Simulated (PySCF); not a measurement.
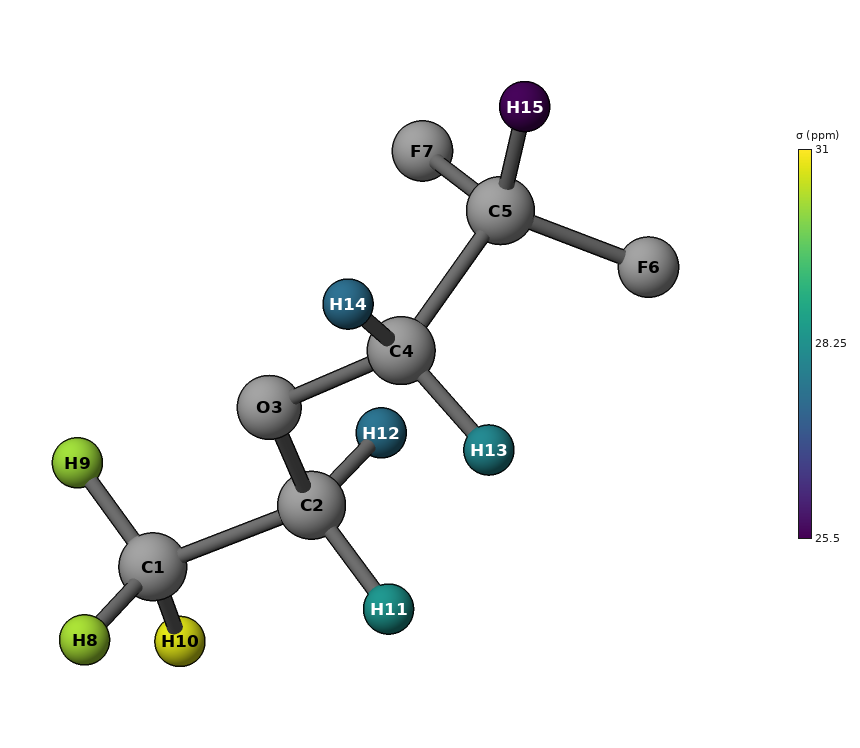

Atoms are coloured by their isotropic NMR shieldings (H only, the others grey). Geometry: an image of a reaction path computed with GFN2-xTB, not a minimum. Level of theory: GIAO PBE0/pcSseg-1 NMR shielding, non-relativistic, gas phase (PySCF 2.14.0).

List the isotropic NMR shieldings of the H atoms.

```
atom  σ (ppm)
  H8    30.26
  H9    30.19
 H10    30.74
 H11    28.33
 H12    27.57
 H13    28.02
 H14    27.48
 H15    25.57
```

Time and hardware: the PBE0/pcSseg-1 NMR shielding run behind this (15 atoms in its input) took 8 s (wall time) on one thread of AMD EPYC 9R45, with a peak memory of 0.82 GiB. The host was shared, so the time is rough.
